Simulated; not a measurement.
**CH₃F₃GeO: density, localisation and related maps**

The calculation's input:

```
crystal:
  periodic: [false, false, false]
  atoms:
    - symbol: C
      position_ang: [0.544068, -0.693071, -2.868124]
    - symbol: F
      position_ang: [1.391055, -1.451320, 1.103608]
    - symbol: F
      position_ang: [-0.701679, -2.599688, -0.298347]
    - symbol: F
      position_ang: [-0.731105, 0.087442, 0.210264]
    - symbol: Ge
      position_ang: [0.301022, -1.218967, -0.181698]
    - symbol: O
      position_ang: [1.193715, -0.933502, -1.631431]
    - symbol: H
      position_ang: [-0.073137, -1.552196, -3.178969]
    - symbol: H
      position_ang: [-0.088775, 0.208923, -2.828692]
    - symbol: H
      position_ang: [1.328372, -0.536307, -3.621367]
basis:
  gaussian: {orbitals: def2-SVPD}
hamiltonian: {xc: pbe0}
output: {forces: true, orbitals: {seedname: orbitals}}
```

Run with:

```sh
dft run input.yaml --threads 2 --pin off --max-ram 5220MiB --events-out events.jsonl --progress --plain --runs-dir runs
```

Geometry: PBE0-D4/def2-SVP.

All numbers below come from isolated molecule in a Gaussian basis; Kohn-Sham density functional theory, functional PBE0.

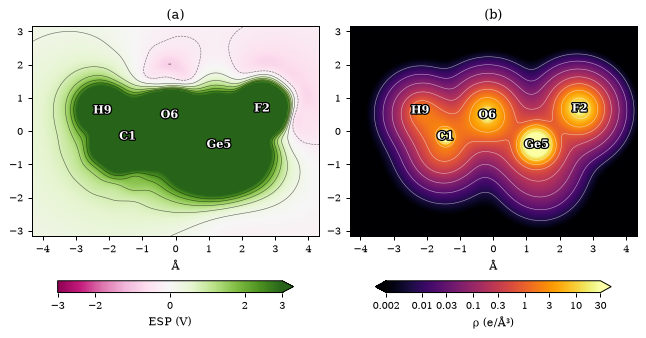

Figure 1. (a) electrostatic potential; (b) electron density on the plane of atoms O6, C1 and H9.

Read the bonding off the picture.

- Atoms in the plane: C, F, Ge, O and H.
- C–O (1.42 Å): ρ is about 2 e/Å³ halfway, with its minimum of 1.6 e/Å³ about 0.5 Å from C.
- Ge–F (1.70 Å): ρ at the midpoint is about 1 e/Å³.
- Ge–O (1.73 Å): ρ at the midpoint is about 1.1 e/Å³.
- C–H (1.10 Å): the density is about 2 e/Å³ at the midpoint.
- In this plane, outside the dense part of the molecule, the potential is most negative (−0.8 V) near O6.

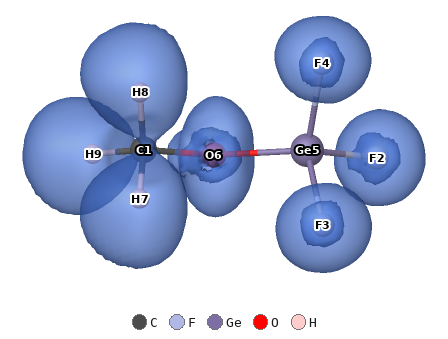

Figure 2. Isosurface of the electron localisation function at 0.75 (blue), seen across its widest extent. Core shells and regions of very low density are left out.

Describe the localisation domains.

The ELF exceeds this value in one region around a hydrogen nucleus, one region on O in which the atom's valence shell and bonds are merged, three regions wrapped around F (the valence shell of each) and one joined region spread over several atoms (C, H), in which their bonds and any lone pairs are merged. Along the contacts the grid gives the following. C–O (1.42 Å): the ELF peaks at about 0.90 between the atoms (a shared but strongly polarised pair). Ge–F (1.70 Å): the ELF peaks at about 0.80 in the valence shell of F, 0.6 Å from its nucleus, and is about 0.25 at the midpoint.

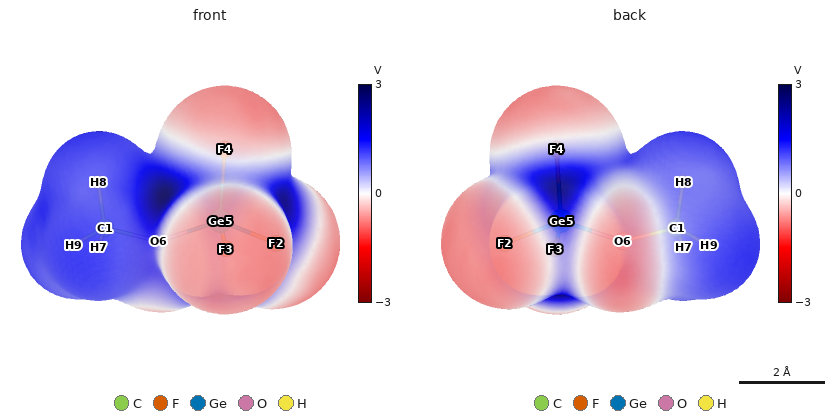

Figure 3. The molecular electrostatic potential painted on the density surface at 0.002 e/bohr³, seen from the front and from behind; red is negative and blue positive.

Which sites attract a positive test charge, and which a negative one?

A positive charge is drawn to the negative regions and a negative charge to the positive ones. The most negative region (about −0.7 V) lies over F2 and O6, the most positive (about +2.5 V) over Ge5.

How polar is the molecule by this calculation?

Its dipole moment is 2.68 D.

The run behind this (9 atoms in its input) took 5.7 s of wall time on 2 threads of Arm Neoverse V2. The host was shared, and the program was a development build.
